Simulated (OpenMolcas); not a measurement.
Single-point calculation of C$_{6}$H$_{12}$ (part 1 of 3)

System: C$_{6}$H$_{12}$, SMILES C=CCC(C)C.
Method: CASSCF/ANO-R1, sfX2C (OpenMolcas 26.06).

The geometry comes from this level: GFN2-xTB.

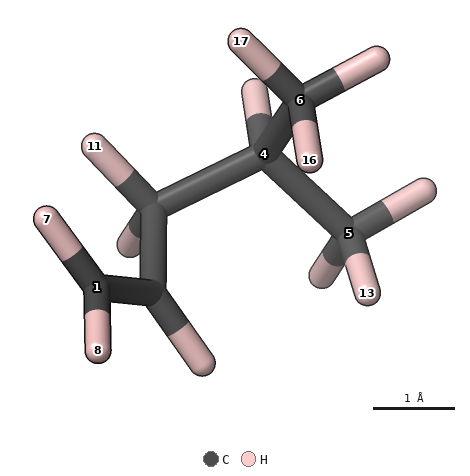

Fig. 1: The input geometry (stick view, seen at a tilt; atoms are numbered from 1 in the order of the input). Bond lengths as drawn: C–C 1.32 to 1.54 Å and C–H 1.08 to 1.10 Å.

The input
```
&GATEWAY
 COORD
 18
 bohr
 C     -1.19455258     0.14968521     4.66174648
 C      0.54108528     0.01611936     2.87572852
 C      0.54063175    -1.89403470     0.79389284
 C      0.20380696    -0.72512571    -1.84849230
 C      2.40352376     1.00588232    -2.55010982
 C     -2.30026913     0.69575936    -2.01928575
 H     -2.76393233    -1.14781965     4.72843491
 H     -1.12563426     1.55040690     6.13675331
 H      2.10031720     1.33726469     2.86576967
 H      2.33471883    -2.92100636     0.83110155
 H     -0.97982300    -3.25257771     1.11629902
 H      0.16187394    -2.28991343    -3.20758333
 H      2.41599595     2.68643466    -1.36912547
 H      4.20002970     0.03097261    -2.32613948
 H      2.23526255     1.60553021    -4.50956683
 H     -2.32921973     2.25412201    -0.67929985
 H     -3.87412753    -0.55457793    -1.58884393
 H     -2.56968738     1.45289703    -3.91131734
 BASIS=ANO-R0
 GROUP=NoSym

&SEWARD

&RASSCF
 FILEORB=$CurrDir/step1.ScfOrb
 SPIN=1
 NACTEL=8 0 0
 INACTIVE=20
 RAS2=8
 ORBLISTING=Nothing
>>> COPY $Project.RunFile RUNFIL1
>>> COPY $Project.RasOrb INPORB

&GATEWAY
 COORD
 18
 bohr
 C     -1.19455258     0.14968521     4.66174648
 C      0.54108528     0.01611936     2.87572852
 C      0.54063175    -1.89403470     0.79389284
 C      0.20380696    -0.72512571    -1.84849230
 C      2.40352376     1.00588232    -2.55010982
 C     -2.30026913     0.69575936    -2.01928575
 H     -2.76393233    -1.14781965     4.72843491
 H     -1.12563426     1.55040690     6.13675331
 H      2.10031720     1.33726469     2.86576967
 H      2.33471883    -2.92100636     0.83110155
 H     -0.97982300    -3.25257771     1.11629902
 H      0.16187394    -2.28991343    -3.20758333
 H      2.41599595     2.68643466    -1.36912547
 H      4.20002970     0.03097261    -2.32613948
 H      2.23526255     1.60553021    -4.50956683
 H     -2.32921973     2.25412201    -0.67929985
 H     -3.87412753    -0.55457793    -1.58884393
 H     -2.56968738     1.45289703    -3.91131734
 BASIS=ANO-R1
 GROUP=NoSym
 RICD

&SEWARD
>>> COPY $Project.RunFile RUNFIL2

&EXPBAS

&RASSCF
 FILEORB=$Project.ExpOrb
 SPIN=1
 NACTEL=8 0 0
 INACTIVE=20
 RAS2=8
 ORBLISTING=Nothing
 ORBAPPEAR=Compact
```

Launched with:
```bash
export MOLCAS_MEM=1860
pymolcas step2.input > step2.log
```

Output
```
--- Start Module: gateway ---

                                              &GATEWAY

                       available to each process: 1.9 GB of memory, 1 thread

++    Symmetry information:
      ---------------------

                    Character Table for C1

                             E
                    a        1  x, y, xy, Rz, z, xz, Ry, yz, Rx, I
--

++    Basis set information:
      ----------------------

      Basis set label: C.ANO-R...2S1P.

      Electronic valence basis set:
      ------------------
      Associated Effective Charge   6.000000 au
      Associated Actual Charge      6.000000 au
      Nuclear Model: Finite nucleus - Gaussian distribution
        Gaussian exponent, Xi/bohr**(-2):  6.80775E+08

      Shell  nPrim  nBasis  Cartesian Spherical Contaminant
         s      12       2        X
         p       7       1        X

      Basis set label: H.ANO-R...1S.

      Electronic valence basis set:
      ------------------
      Associated Effective Charge   1.000000 au
      Associated Actual Charge      1.000000 au
      Nuclear Model: Finite nucleus - Gaussian distribution
        Gaussian exponent, Xi/bohr**(-2):  2.12482E+09

      Shell  nPrim  nBasis  Cartesian Spherical Contaminant
         s       7       1        X
--

++    Molecular structure info:
      -------------------------

                    ************************************************
                    **** Cartesian Coordinates / bohr, angstrom ****
                    ************************************************

     Center  Label                x              y              z                     x              y              z
        1      C1              -1.194553       0.149685       4.661746             -0.632130       0.079210       2.466890
        2      C2               0.541085       0.016119       2.875729              0.286330       0.008530       1.521770
        3      C3               0.540632      -1.894035       0.793893              0.286090      -1.002280       0.420110
        4      C4               0.203807      -0.725126      -1.848492              0.107850      -0.383720      -0.978180
        5      C5               2.403524       1.005882      -2.550110              1.271890       0.532290      -1.349460
        6      C6              -2.300269       0.695759      -2.019286             -1.217250       0.368180      -1.068560
        7      H7              -2.763932      -1.147820       4.728435             -1.462610      -0.607400       2.502180
        8      H8              -1.125634       1.550407       6.136753             -0.595660       0.820440       3.247430
        9      H9               2.100317       1.337265       2.865770              1.111440       0.707650       1.516500
       10      H10              2.334719      -2.921006       0.831102              1.235480      -1.545730       0.439800
       11      H11             -0.979823      -3.252578       1.116299             -0.518500      -1.721190       0.590720
       12      H12              0.161874      -2.289913      -3.207583              0.085660      -1.211770      -1.697380
       13      H13              2.415996       2.686435      -1.369125              1.278490       1.421600      -0.724510
       14      H14              4.200030       0.030973      -2.326139              2.222560       0.016390      -1.230940
       15      H15              2.235263       1.605530      -4.509567              1.182850       0.849610      -2.386360
       16      H16             -2.329220       2.254122      -0.679300             -1.232570       1.192830      -0.359470
       17      H17             -3.874128      -0.554578      -1.588844             -2.050100      -0.293470      -0.840780
       18      H18             -2.569687       1.452897      -3.911317             -1.359820       0.768840      -2.069780

                    *************************************************
                    **** InterNuclear Distances / bohr, angstrom ****
                    *************************************************

     Atom centers         bohr        angstrom
    8 H8        1 C1      2.035293        1.077030
    7 H7        1 C1      2.037380        1.078135
    9 H9        2 C2      2.043705        1.081482
   13 H13       5 C5      2.054053        1.086958
   16 H16       6 C6      2.055455        1.087700
   17 H17       6 C6      2.055633        1.087794
   18 H18       6 C6
   15 H15       5 C5      2.056055        1.088017
   14 H14       5 C5      2.056221        1.088105
   11 H11       3 C3      2.064308        1.092385
   10 H10       3 C3      2.067560        1.094106
   12 H12       4 C4      2.073029        1.096999
    2 C2        1 C1      2.494021        1.319779
    3 C3        2 C2      2.825372        1.495123
    6 C6        4 C4      2.884178        1.526241
    5 C5        4 C4      2.885725        1.527060
    4 C4        3 C3      2.908951        1.539351
   15 H15      13 H13     3.326168        1.760132
   17 H17      16 H16     3.332087        1.763265
   15 H15      14 H14     3.332701        1.763589
   18 H18      17 H17     3.335476        1.765058
   18 H18      16 H16     3.338521        1.766669
   14 H14      13 H13     3.339181        1.767019
   11 H11      10 H10     3.343272        1.769183
    8 H8        7 H7      3.456560        1.829133
    9 H9        1 C1      3.935993        2.082838
    7 H7        2 C2      3.963637        2.097466
    8 H8        2 C2      3.970677        2.101192
   10 H10       2 C2      4.003040        2.118317
   11 H11       2 C2      4.011625        2.122860
   12 H12       3 C3      4.038810        2.137246
   12 H12       5 C5      4.039744        2.137741
   12 H12       6 C6      4.048264        2.142249
   10 H10       4 C4      4.067296        2.152321
   11 H11       4 C4      4.071729        2.154666
   15 H15       4 C4      4.079226        2.158634
   16 H16       4 C4      4.081562        2.159870
   18 H18       4 C4      4.085499        2.161953
   17 H17       4 C4      4.089750        2.164202
   13 H13       4 C4      4.094181        2.166547
   14 H14       4 C4      4.095074        2.167020
    9 H9        3 C3      4.143258        2.192518
   13 H13       9 H9      4.455811        2.357914
   11 H11       7 H7      4.545391        2.405317
   12 H12      11 H11     4.574511        2.420727
    9 H9        8 H8      4.599079        2.433728
   15 H15      12 H12     4.600933        2.434709
   12 H12      10 H10     4.629310        2.449725
   17 H17      12 H12     4.681988        2.477602
   18 H18      12 H12     4.686715        2.480103
    3 C3        1 C1      4.706161        2.490393
   14 H14      10 H10     4.707625        2.491168
   10 H10       9 H9      4.725219        2.500478
   14 H14      12 H12     4.740270        2.508443
    6 C6        5 C5      4.743798        2.510310
    6 C6        3 C3      4.763583        2.520780
   17 H17      11 H11     4.793120        2.536410
    4 C4        2 C2      4.793899        2.536822
    5 C5        3 C3      4.802316        2.541276
   16 H16      13 H13     4.814543        2.547746
   18 H18      15 H15     4.844455        2.563575
   11 H11       1 C1      4.918506        2.602761
   16 H16       2 C2      5.087783        2.692339
   13 H13       6 C6      5.160296        2.730711
   18 H18       5 C5      5.175475        2.738743
   14 H14       3 C3      5.179908        2.741089
   10 H10       5 C5      5.182449        2.742434
    7 H7        3 C3      5.192071        2.747526
   17 H17       3 C3      5.192464        2.747733
   11 H11       6 C6      5.211990        2.758066
   16 H16       5 C5      5.239933        2.772853
   15 H15       6 C6      5.253592        2.780081
   16 H16       3 C3      5.254859        2.780752
   13 H13       2 C2      5.353939        2.833182
   13 H13       3 C3      5.401513        2.858357
    9 H9        5 C5      5.434473        2.875799
    9 H9        4 C4      5.484020        2.902018
--

            Nuclear Potential Energy            242.45252553 au

--- Stop Module: gateway /rc=_RC_ALL_IS_WELL_ ---

--- Start Module: seward ---

                                              &SEWARD

                       available to each process: 1.9 GB of memory, 1 thread

               SEWARD will generate:
                  Multipole Moment integrals up to order  2
                  Kinetic Energy integrals
                  Nuclear Attraction integrals (finite nuclei - Gaussian type)
                  One-Electron Hamiltonian integrals
                  Velocity integrals
                  Relativistic X2C integrals
                  Orbital angular momentum around (  0.0254  -0.0983   0.2501 )
                  Velocity quadrupole around (  0.0254  -0.0983   0.2501 )
                  Atomic mean-field integrals
                  Two-Electron Repulsion integrals

                   Integrals are discarded if absolute value <: 1.00E-14
                   Integral cutoff threshold is set to       <: 1.00E-16

            Nuclear Potential Energy            242.45252553 au

      Basis set specifications :
      Symmetry species         a
      Basis functions           42

--- Stop Module: seward /rc=_RC_ALL_IS_WELL_ ---
--- Module seward spent 4 seconds ---

--- Start Module: rasscf ---

                                              &RASSCF

                       available to each process: 1.9 GB of memory, 1 thread

      Header of the ONEINT file:
      --------------------------

      OrdInt status: non-squared

      Cartesian coordinates in angstrom:
      -----------------------------------------------------
      No.  Label        X            Y            Z
      -----------------------------------------------------
       1   C1        -0.63213000   0.07921000   2.46689000
       2   C2         0.28633000   0.00853000   1.52177000
       3   C3         0.28609000  -1.00228000   0.42011000
       4   C4         0.10785000  -0.38372000  -0.97818000
       5   C5         1.27189000   0.53229000  -1.34946000
       6   C6        -1.21725000   0.36818000  -1.06856000
       7   H7        -1.46261000  -0.60740000   2.50218000
       8   H8        -0.59566000   0.82044000   3.24743000
       9   H9         1.11144000   0.70765000   1.51650000
      10   H10        1.23548000  -1.54573000   0.43980000
      11   H11       -0.51850000  -1.72119000   0.59072000
      12   H12        0.08566000  -1.21177000  -1.69738000
      13   H13        1.27849000   1.42160000  -0.72451000
      14   H14        2.22256000   0.01639000  -1.23094000
      15   H15        1.18285000   0.84961000  -2.38636000
      16   H16       -1.23257000   1.19283000  -0.35947000
      17   H17       -2.05010000  -0.29347000  -0.84078000
      18   H18       -1.35982000   0.76884000  -2.06978000
      -----------------------------------------------------
      Nuclear repulsion energy =  242.45252553

++    Wave function specifications:
      -----------------------------

      Number of closed shell electrons          40
      Number of electrons in active shells       8
      Max number of holes in RAS1 space          0
      Max nr of electrons in RAS3 space          0
      Number of inactive orbitals               20
      Number of active orbitals                  8
      Number of secondary orbitals              14
      Spin quantum number                      0.0
      State symmetry                             1
--

++    Orbital specifications:
      -----------------------

      Symmetry species                           1
                                                 a
      Frozen orbitals                            0
      Inactive orbitals                         20
      Active orbitals                            8
      RAS1 orbitals                              0
      RAS2 orbitals                              8
      RAS3 orbitals                              0
      Secondary orbitals                        14
      Deleted orbitals                           0
      Number of basis functions                 42
--

++    CI expansion specifications:
      ----------------------------

      Number of CSFs                          1764
      Number of spin combinations             2485
      Number of determinants                  4900
      Number of root(s) required                 1
      Root chosen for geometry opt.              1
      CI root used                               1

      highest root included in the CI            1
      max. size of the explicit Hamiltonian    200
--

++    Optimization specifications:
      ----------------------------

      RASSCF algorithm: Conventional
      Maximum number of macro iterations       200
      Maximum number of SX iterations          100
      Threshold for RASSCF energy            1.000E-08
      Threshold for max MO rotation          1.000E-01
      Threshold for max BLB element          1.000E-04
      Level shift parameter                  5.000E-01
      Make Quasi-Newton update
--

      The MO-coefficients are taken from the file:
      step1.ScfOrb
      Title: SCF orbitals

      Total molecular charge    0.00

      ************************************************************************************************************************
      *                                            Wave function control section                                             *
      ************************************************************************************************************************

                                         RASSCF iterations: Energy and convergence statistics
                                         ----------------------------------------------------
```

The OpenMolcas run behind this (18 atoms in its input) took 30 s (wall time) on one thread of Arm Neoverse V1. The host was shared with other jobs.
